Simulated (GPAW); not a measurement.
## Ni K-edge XANES of MgNi3C (Pm-3m)

Aim: the near-edge shape at the Ni K edge of MgNi3C (Pm-3m), and what the core hole does to it.

Main program and level: GPAW 26.7.0; X-ray absorption from dipole matrix elements to empty bands, plane-wave PAW LDA.

### 1. Starting point

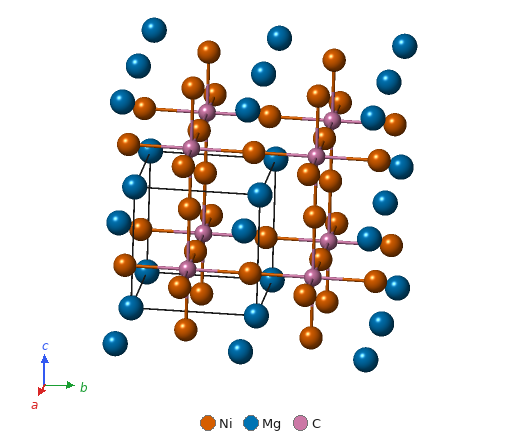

Start, viewed slightly off an axis; nickel orange, magnesium blue, carbon pink. 2×2×2 cells are drawn. Some periodic images of atoms are drawn too.

As a file:

```
Ni Mg C
1.0
     3.80890    0.00000    0.00000
     0.00000    3.80890    0.00000
     0.00000    0.00000    3.80890
Ni Mg C
3 1 1
Direct
  0.50000 0.50000 0.00000
  0.50000 0.00000 0.50000
  0.00000 0.50000 0.50000
  0.00000 0.00000 0.00000
  0.50000 0.50000 0.50000
```

### 2. Ground state of the crystal

The ground state comes first: it tells whether the system has a gap, which decides how the excited electron is treated.

Input file scf.py:

```python
import numpy as np
from ase import Atoms
from ase.parallel import parprint, paropen
from gpaw import GPAW, PW, FermiDirac, Mixer, MixerDif, setup_paths
from gpaw.test import gen
setup_paths.insert(0, '.')
gen('Ni', name='nch1s', xcname='LDA', corehole=(1, 0, 0), write_xml=True)
from gpaw.mpi import world
world.barrier()

atoms = Atoms('Ni3MgC',
    cell=[[3.8089, 0, 0],
     [0, 3.8089, 0],
     [0, 0, 3.8089]],
    scaled_positions=[[0.5, 0.5, 0],
     [0.5, 0, 0.5],
     [0, 0.5, 0.5],
     [0, 0, 0],
     [0.5, 0.5, 0.5]],
    magmoms=[2.0, 2.0, 2.0, 0.0, 0.0],
    pbc=True)
atoms.calc = calc = GPAW(legacy_gpaw=True, mode=PW(430, force_complex_dtype=True), xc='LDA', setups={0: 'nch1s'},
    kpts={'size': (7, 7, 7), 'gamma': True}, occupations=FermiDirac(0.05),
    charge=0, mixer=MixerDif(0.05, 8, 50), maxiter=150,
    convergence={'density': 0.0001, 'eigenstates': 1e-6}, txt='scf.txt')
energy = atoms.get_potential_energy() + calc.get_reference_energy()
ef = calc.get_fermi_level()
out = dict(energy=energy, fermi=ef, forces=atoms.get_forces().tolist(), magmoms=atoms.get_magnetic_moments().tolist())
parprint(f'all-electron energy {energy:.4f} eV, Fermi level {ef:.4f} eV')
ev = np.array([[calc.get_eigenvalues(k, s) for k in range(len(calc.get_ibz_k_points()))] for s in range(calc.get_number_of_spins())])
out['homo'], out['lumo'], out['counts'] = ev[ev < ef].max(), ev[ev > ef].min(), sorted(set((ev < ef).sum((0, 2)).tolist()))
out['filled'] = (ev[:, 0] < ef).sum(1).tolist()
import json
with paropen('out.json', 'w') as f:
    json.dump(out, f)
```

The run is started by

```console
$ OMP_NUM_THREADS=1 mpirun -n 4 gpaw python scf.py
```

Numbers of over 12 decimals in the logs are rounded to 6 here.

Output:

```text
Input parameters:
  convergence: {density: 0.0001,
                eigenstates: 1e-06}
  kpts: {gamma: True,
         size: (7, 7, 7)}
  maxiter: 150
  mixer: {backend: pulay,
          beta: 0.05,
          method: difference,
          nmaxold: 8,
          weight: 50}
  mode: {ecut: 430.0,
         force_complex_dtype: True,
         name: pw}
  occupations: {fixmagmom: False,
                name: fermi-dirac,
                width: 0.05}
  setups: {0: nch1s}

Initialize ...

[... PAW data sets ...]

Reference energy: -130347.820164  # eV

Spin-polarized calculation.
Initial magnetic moment: 6.000000

[... convergence settings ...]
Symmetries present (total): 16
  [... symmetry matrices ...]

343 k-points: 7 x 7 x 7 Monkhorst-Pack grid
40 k-points in the irreducible part of the Brillouin zone
       k-points in crystal coordinates                weights
   0:     0.00000000    0.00000000    0.00000000          1/343
   1:     0.00000000    0.00000000    0.14285714          2/343
   2:     0.00000000    0.00000000    0.28571429          2/343
   3:     0.00000000    0.00000000    0.42857143          2/343
   4:     0.14285714    0.00000000    0.00000000          4/343
   5:     0.14285714    0.00000000    0.14285714          8/343
   6:     0.14285714    0.00000000    0.28571429          8/343
   7:     0.14285714    0.00000000    0.42857143          8/343
   8:     0.14285714    0.14285714    0.00000000          4/343
   9:     0.14285714    0.14285714    0.14285714          8/343
          ...
  39:     0.42857143    0.42857143    0.42857143          8/343

Wave functions: Plane wave expansion
  Cutoff energy: 430.000 eV
  Number of coefficients (min, max): 1094, 1141
  Pulay-stress correction: 0.000000 eV/Ang^3 (de/decut=0.000000)
  Using FFTW library
  Wavefunction extrapolation:
    Improved wavefunction reuse through dual PAW basis

Occupation numbers: Fermi-Dirac:
  width: 0.0500  # eV

Eigensolver
   Davidson(niter=2)

Densities:
  Coarse grid: 20*20*20 grid
  Fine grid: 40*40*40 grid
  Total Charge: 0.000000

Density mixing:
  Method: difference
  Backend: pulay
  Linear mixing parameter: 0.05
  old densities: 8
  Width of damping distribution: 1.1
  Damping of long wavelength oscillations: 50

[... Hamiltonian set-up ...]
Number of atoms: 5
Number of atomic orbitals: 48
Number of bands in calculation: 45
Number of valence electrons: 62
Bands to converge: occupied

... initialized

Initializing position-dependent things.

Density initialized from atomic densities
Creating initial wave functions:
  45 bands from LCAO basis set

Positions:
   0 Ni     1.904450    1.904450    0.000000    ( 0.0000,  0.0000,  2.0000)
   1 Ni     1.904450    0.000000    1.904450    ( 0.0000,  0.0000,  2.0000)
   2 Ni     0.000000    1.904450    1.904450    ( 0.0000,  0.0000,  2.0000)
   3 Mg     0.000000    0.000000    0.000000    ( 0.0000,  0.0000,  0.0000)
   4 C      1.904450    1.904450    1.904450    ( 0.0000,  0.0000,  0.0000)

Unit cell:
           periodic     x           y           z      points  spacing
  1. axis:    yes    3.808900    0.000000    0.000000    20     0.1904
  2. axis:    yes    0.000000    3.808900    0.000000    20     0.1904
  3. axis:    yes    0.000000    0.000000    3.808900    20     0.1904

  Lengths:   3.808900   3.808900   3.808900
  Angles:   90.000000  90.000000  90.000000

Effective grid spacing dv^(1/3) = 0.1904

iter:   1   -37.673550                   +6.0066
iter:   2   -38.432499   -0.53  -1.40    +3.2108
iter:   3   -37.959061   -1.05  -1.47    +1.3906
iter:   4   -37.949379   -2.34  -1.87    +0.9892
iter:   5   -37.991258   -2.86  -1.95    +0.3149
iter:   6   -38.063595   -2.73  -2.07    -0.0574
iter:   7   -38.011781   -2.79  -2.13    -0.0709
iter:   8   -38.012576   -4.32  -2.65    -0.0625
iter:   9   -38.008210c  -4.24  -2.71    -0.0508
iter:  10   -38.007720c  -5.47  -3.47    -0.0480
iter:  11   -38.007754c  -6.06c -3.78    -0.0319
iter:  12   -38.007778c  -6.21c -4.26c   +0.0022

Converged after 12 iterations.

Dipole moment: (-0.000000, -0.000000, -0.000000) |e|*Ang

Total magnetic moment: (0.000000, 0.000000, 0.002229)
Local magnetic moments:
   0 Ni ( 0.000000,  0.000000,  0.000868)
   1 Ni ( 0.000000,  0.000000,  0.000865)
   2 Ni ( 0.000000,  0.000000,  0.000865)
   3 Mg ( 0.000000,  0.000000, -0.000021)
   4 C  ( 0.000000,  0.000000, -0.000115)

Energy contributions relative to reference atoms: (reference = -130347.820164)

Kinetic:        +23.059551
Potential:      -15.164449
External:        +0.000000
XC:             -45.959203
Entropy (-ST):   -0.037364
Local:           +0.075006
SIC:             +0.000000
--------------------------
Free energy:    -38.026460
Extrapolated:   -38.007778

Spin contamination: 0.000345 electrons
Showing only first 2 kpts
                      Up                     Down
 Kpt  Band  Eigenvalues  Occupancy  Eigenvalues  Occupancy
  0    29      6.72467    1.00000      6.72571    1.00000
  0    30      6.72467    1.00000      6.72571    1.00000
  0    31      7.00791    0.99990      7.00885    0.99990
  0    32     10.87147    0.00000     10.87200    0.00000

  1    29      6.85919    0.99999      6.86014    0.99999
  1    30      6.85919    0.99999      6.86014    0.99999
  1    31      6.93645    0.99998      6.93737    0.99998
  1    32     11.00036    0.00000     11.00084    0.00000

Fermi level: 7.46834

No gap
No difference between direct/indirect transitions

Forces in eV/Ang:
  0 Ni    0.00000    0.00000    0.00000
  1 Ni    0.00000    0.00000    0.00000
  2 Ni    0.00000    0.00000    0.00000
  3 Mg    0.00000    0.00000    0.00000
  4 C    -0.00000   -0.00000    0.00000
Scalar-relativistic atomic LDA calculation for Ni (Nickel, Z=28)
Core hole in 1s state (1s occupation: 2.0)
600 radial gridpoints.
|------------------------------------------------|
|------------------------------------------------|
[... the atom generator's iteration count ...]

Energy contributions:
-------------------------
Kinetic:    +1537.751258
XC:           -60.699976
Potential:  -2994.820198
-------------------------
Total:      -1517.768916

state      eigenvalue         ekin         rmax
-----------------------------------------------
1s^2.0 :  -301.035028   388.934024        0.035
2s^2.0 :   -35.997604    72.392377        0.205
2p^6.0 :   -31.023259    70.728959        0.165
3s^2.0 :    -4.059448    15.962886        0.640
3p^6.0 :    -2.618967    14.035345        0.646
3d^8.0 :    -0.335915     8.991402        0.627
4s^2.0 :    -0.215280     1.327822        2.220
4p^0.0 :    -0.049170     0.563687        3.144
-----------------------------------------------
(units: Bohr and Hartree)

Generating PAW setup
Kinetic energy of the core from tauc = 1391.507298
Cutoffs:
rc(s)=2.200
rc(p)=2.280
rc(d)=2.150
rc(vbar)=2.220
rc(comp)=2.180
rc(nct)=2.280

Kinetic energy of the core states: 1378.952329
Charge: 0.0
Core electrons: 12.0
Valence electrons: 16.0
Pseudo-core charge: 0.043714
Shape function alpha=2.104
Pseudo-electron charge 4.284307
state    eigenvalue         norm
--------------------------------
4s(2) :    -0.215280     1.060160
*s    :     0.784720
3p(6) :    -2.618967     0.052480
4p(0) :    -0.049170     1.003908
3d(8) :    -0.335915     0.225674
*d    :     0.664085
--------------------------------

Diagonalizing with gridspacing h=0.050

state   all-electron     PAW
-------------------------------
4s:      -0.215280    -0.215531
3p:      -2.618967    -2.619713
3d:      -0.335915    -0.336667
*f:                    0.071842
-------------------------------
all-electron energy -130385.8279 eV, Fermi level 7.4683 eV
```

The job ended after 19 s (4 MPI ranks of Intel Xeon 6975P-C (Granite Rapids), shared host; peak memory 0.27 GiB; 75 s of CPU time).

The mesh shows no gap, so the system is treated as a metal and the core electron is put at the Fermi level (neutral cell).

### 3. Spectrum without a core hole, Ni atom 1

Without a hole the spectrum is the empty density of states of the right symmetry on the absorber, weighted by matrix elements. It needs only the small cell and serves as the baseline. The data set with a hole of occupation 0 only carries the core orbital.

The absorber has 2 C at 1.90 Å (linear, site symmetry 4/mmm).

Input file xas.py:

```python
import numpy as np
from ase import Atoms
from ase.parallel import parprint, paropen
from gpaw import GPAW, PW, FermiDirac, Mixer, MixerDif, setup_paths
from gpaw.test import gen
setup_paths.insert(0, '.')
gen('Ni', name='nch1s', xcname='LDA', corehole=(1, 0, 0), write_xml=True)
from gpaw.mpi import world
world.barrier()

atoms = Atoms('Ni3MgC',
    cell=[[3.8089, 0, 0],
     [0, 3.8089, 0],
     [0, 0, 3.8089]],
    scaled_positions=[[0.5, 0.5, 0],
     [0.5, 0, 0.5],
     [0, 0.5, 0.5],
     [0, 0, 0],
     [0.5, 0.5, 0.5]],
    magmoms=[2.0, 2.0, 2.0, 0.0, 0.0],
    pbc=True)
atoms.calc = calc = GPAW(legacy_gpaw=True, mode=PW(430, force_complex_dtype=True), xc='LDA', setups={0: 'nch1s'},
    kpts={'size': (9, 9, 9), 'gamma': True}, occupations=FermiDirac(0.1),
    charge=0, mixer=MixerDif(0.05, 8, 50), maxiter=150,
    convergence={'density': 0.0001, 'eigenstates': 1e-6}, txt='scf.txt')
energy = atoms.get_potential_energy() + calc.get_reference_energy()
ef = calc.get_fermi_level()
out = dict(energy=energy, fermi=ef, forces=atoms.get_forces().tolist(), magmoms=atoms.get_magnetic_moments().tolist())
parprint(f'all-electron energy {energy:.4f} eV, Fermi level {ef:.4f} eV')
ev = np.array([[calc.get_eigenvalues(k, s) for k in range(len(calc.get_ibz_k_points()))] for s in range(calc.get_number_of_spins())])
out['homo'], out['lumo'], out['counts'] = ev[ev < ef].max(), ev[ev > ef].min(), sorted(set((ev < ef).sum((0, 2)).tolist()))
out['filled'] = (ev[:, 0] < ef).sum(1).tolist()

from ase.units import Ha
from gpaw.xas import dipole_matrix_elements
nb = int(calc.get_number_of_electrons() / 2) + 51
top = nb
nscf = calc.fixed_density(kpts={'size': (6, 6, 6), 'gamma': True},
    convergence={'eigenstates': 1.0}, txt='nscf.txt')
nscf.diagonalize_full_hamiltonian(nbands=nb)
cell = atoms.cell.array
ops = [cell.T @ U.T @ np.linalg.inv(cell.T) for U in nscf.wfs.kd.symmetry.op_scc]
E = np.arange(-25, 34, 0.1)
fwhm = np.interp(E, [4, 25], [1.44, 3.5])
Y, X, zero, highest = 0, 0, 1e9, 1e9
for spin in range(nscf.get_number_of_spins()):
    wfs = nscf.wfs
    mine = wfs.bd.get_slice()  # this rank's bands
    A = dipole_matrix_elements(wfs.setups[0])
    eps = np.zeros((wfs.kd.nibzkpts, nb))
    d = np.zeros((3, A.shape[1], wfs.kd.nibzkpts, nb), complex)
    for kpt in wfs.kpt_u:
        if kpt.s == spin and 0 in kpt.P_ani:
            eps[kpt.k, mine] = kpt.eps_n * Ha
            d[:, :, kpt.k, mine] = (kpt.weight * wfs.nspins / 2) ** 0.5 * np.inner(A, kpt.P_ani[0])
    world.sum(eps)
    world.sum(d)
    T = np.einsum('amkn,bmkn->abkn', d, d.conj()).real
    T = sum(np.einsum('ai,ijkn,bj->abkn', R, T, R) for R in ops) / len(ops)
    empty = eps > ef
    zero, highest = min(zero, eps[empty].min()), min(highest, eps[:, top - 1].min())
    lines = [(eps, T, empty)] if spin == 0 else lines + [(eps, T, empty)]
for eps, T, empty in lines:
    f = np.einsum('aakn->akn', T).reshape(3, -1)
    x = eps.ravel() - zero
    w = np.interp(x, E, fwhm) / 2.35482
    g = np.exp(-0.5 * ((E[:, None] - x) / w) ** 2) / (w * (2 * np.pi) ** 0.5)
    Y = Y + (f * empty.ravel()) @ g.T
    X = X + (f * ~empty.ravel()) @ g.T
out.update(E=E.round(2).tolist(), xas=Y.tolist(), xes=X.tolist(), zero=zero, valid=highest - zero, nk=len(eps), nb=nb)
for i in range(0, len(E), 10):
    parprint(f'{E[i]:7.2f}', *(f'{v:10.3e}' for v in Y[:, i]))
import json
with paropen('out.json', 'w') as f:
    json.dump(out, f)
```

The run is started by

```console
$ OMP_NUM_THREADS=1 mpirun -n 4 gpaw python xas.py
```

Output:

```text
Input parameters:
  convergence: {density: 0.0001,
                eigenstates: 1e-06}
  kpts: {gamma: True,
         size: (9, 9, 9)}
  maxiter: 150
  mixer: {backend: pulay,
          beta: 0.05,
          method: difference,
          nmaxold: 8,
          weight: 50}
  mode: {ecut: 430.0,
         force_complex_dtype: True,
         name: pw}
  occupations: {fixmagmom: False,
                name: fermi-dirac,
[...]
4s:      -0.215280    -0.215531
3p:      -2.618967    -2.619713
3d:      -0.335915    -0.336667
*f:                    0.071842
-------------------------------
all-electron energy -130385.8332 eV, Fermi level 7.5027 eV
 -25.00 3.870e-254 3.870e-254 6.511e-254
 -24.00 2.285e-244 2.285e-244 3.778e-244
 -23.00 8.595e-235 8.595e-235 1.395e-234
 -22.00 2.060e-225 2.060e-225 3.284e-225
[...]
32.00  2.632e-07  2.632e-07  4.011e-07
  33.00  2.816e-07  2.816e-07  3.900e-07
[key lines of the parts left out:]
Converged after 12 iterations.
Dipole moment: (-0.000000, -0.000000, -0.000000) |e|*Ang
Free energy:    -38.077474
Fermi level: 7.50268
```

The job ended after 82 s (4 MPI ranks; peak memory 0.48 GiB; 5.5 min of CPU time).

The Ni K spectrum, Ni atom 1, no core hole (energy from the lowest empty level; intensity scaled to a mean of 1 over the first 20 eV):

| E (eV) | intensity |
| --- | --- |
| -2.0 | 0.00 |
| -0.5 | 0.11 |
| 1.0 | 0.40 |
| 2.5 | 0.38 |
| 4.0 | 0.68 |
| 5.5 | 0.76 |
| 7.0 | 1.03 |
| 8.5 | 1.21 |
| 10.0 | 0.84 |
| 11.5 | 0.86 |
| 13.0 | 0.93 |
| 14.5 | 1.18 |
| 16.0 | 1.54 |
| 17.5 | 1.62 |
| 19.0 | 1.59 |
| 20.5 | 1.82 |
| 22.0 | 1.72 |
| 23.5 | 1.57 |
| 25.0 | 1.61 |
| 26.5 | 1.56 |
| 28.0 | 1.31 |
| 29.5 | 1.04 |
| 31.0 | 0.97 |

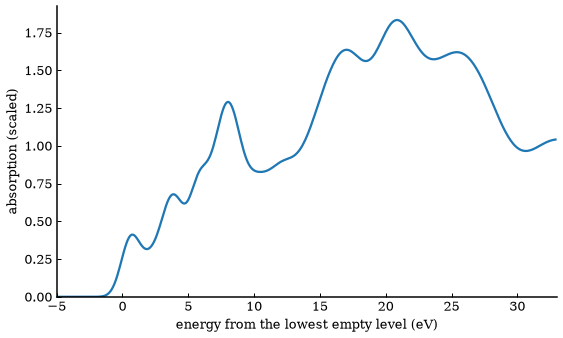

The Ni K edge, Ni atom 1, no core hole: main maxima at 17.0, 20.9 and 25.4 eV.

Main maxima below 30 eV (height): 0.8 eV (0.41), 3.9 eV (0.68), 8.0 eV (1.29), 17.0 eV (1.64), 20.9 eV (1.83) and 25.4 eV (1.62). A K edge sees empty p states, which here mix into the lowest empty bands, so that weight starts at the zero.

The same matrix elements for filled bands give the Ni K emission of Ni atom 1 (ground-state approximation; energy from the lowest empty level, largest value 1):

| E (eV) | emission |
| --- | --- |
| -24.0 | 0.00 |
| -22.5 | 0.00 |
| -21.0 | 0.00 |
| -19.5 | 0.00 |
| -18.0 | 0.00 |
| -16.5 | 0.00 |
| -15.0 | 0.00 |
| -13.5 | 0.08 |
| -12.0 | 0.45 |
| -10.5 | 0.05 |
| -9.0 | 0.00 |
| -7.5 | 0.20 |
| -6.0 | 0.69 |
| -4.5 | 0.96 |
| -3.0 | 0.77 |
| -1.5 | 0.55 |
| 0.0 | 0.28 |
| 1.5 | 0.01 |
| 3.0 | 0.00 |

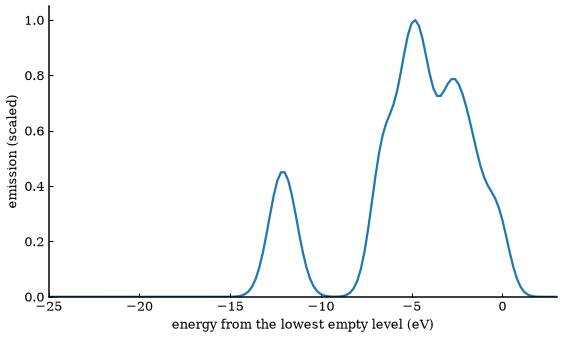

X-ray emission from the filled bands.

Emission maxima: -12.0 eV (0.45), -4.8 eV (1.00) and -2.8 eV (0.79).

### 4. Reference energy of the supercell

The photon energy needs a difference of total energies, so the cell and mesh of the coming hole run are first run without a hole.

Edit scf.py of step 2 so:

```diff
@@ -10,15 +10,20 @@
 
-atoms = Atoms('Ni3MgC',
-    cell=[[3.8089, 0, 0],
-     [0, 3.8089, 0],
-     [0, 0, 3.8089]],
-    scaled_positions=[[0.5, 0.5, 0],
+atoms = Atoms('Ni6Mg2C2',
+    cell=[[3.8089, 0, 3.8089],
+     [0, 3.8089, 3.8089],
+     [-3.8089, 0, 3.8089]],
+    scaled_positions=[[0, 0.5, 0.5],
+     [0.5, 0.5, 0],
+     [0.5, 0, 0],
+     [0, 0, 0.5],
+     [0, 0.5, 0],
+     [0.5, 0.5, 0.5],
+     [0, 0, 0],
      [0.5, 0, 0.5],
-     [0, 0.5, 0.5],
-     [0, 0, 0],
-     [0.5, 0.5, 0.5]],
-    magmoms=[2.0, 2.0, 2.0, 0.0, 0.0],
+     [0.25, 0.5, 0.75],
+     [0.75, 0.5, 0.25]],
+    magmoms=[2.0, 2.0, 2.0, 2.0, 2.0, 2.0, 0.0, 0.0, 0.0, 0.0],
     pbc=True)
 atoms.calc = calc = GPAW(legacy_gpaw=True, mode=PW(430, force_complex_dtype=True), xc='LDA', setups={0: 'nch1s'},
-    kpts={'size': (7, 7, 7), 'gamma': True}, occupations=FermiDirac(0.05),
+    kpts={'size': (6, 6, 6), 'gamma': True}, occupations=FermiDirac(0.1),
     charge=0, mixer=MixerDif(0.05, 8, 50), maxiter=150,
```

The run is started by

```console
$ OMP_NUM_THREADS=1 mpirun -n 4 gpaw python scf.py
```

Output:

```text
Input parameters:
  convergence: {density: 0.0001,
                eigenstates: 1e-06}
  kpts: {gamma: True,
         size: (6, 6, 6)}
  maxiter: 150
  mixer: {backend: pulay,
          beta: 0.05,
          method: difference,
          nmaxold: 8,
          weight: 50}
  mode: {ecut: 430.0,
         force_complex_dtype: True,
         name: pw}
  occupations: {fixmagmom: False,
                name: fermi-dirac,
[...]
*s    :     0.784720
3p(6) :    -2.618967     0.052480
4p(0) :    -0.049170     1.003908
3d(8) :    -0.335915     0.225674
*d    :     0.664085
--------------------------------

Diagonalizing with gridspacing h=0.050

state   all-electron     PAW
-------------------------------
4s:      -0.215280    -0.215531
3p:      -2.618967    -2.619713
3d:      -0.335915    -0.336667
*f:                    0.071842
-------------------------------
all-electron energy -260771.6832 eV, Fermi level 7.4969 eV
[key lines of the parts left out:]
Converged after 12 iterations.
Dipole moment: (0.000000, -0.000000, -0.000000) |e|*Ang
Free energy:    -76.167038
Fermi level: 7.49688
```

The job ended after 2.1 min (4 MPI ranks; peak memory 0.46 GiB; 8.4 min of CPU time).

Reference energy: -260771.683 eV with the cores included.

(Continued in part 2 of 3.)

[Banner, clock and machine lines of the logs are left out without a mark of their own.]

[Logs are printed without paths, hosts, clocks, repeated set-up lines and the standing remarks that a program may print on its own settings, such as how far it seeks lower states.]

[Hosts, paths, dates, database ids (printed as entryN), source tags and the programs' standing remarks are cut or masked in the printed files.]

[Lists of maxima count a maximum above −3 eV only where it reaches 4 % of the highest in the window and stands out from its surroundings by 2 % of it (1.5 % where it reaches 55 %); shoulders and weaker maxima are passed over, and of the rest the first, up to two pre-edge ones and the few strongest are named.]
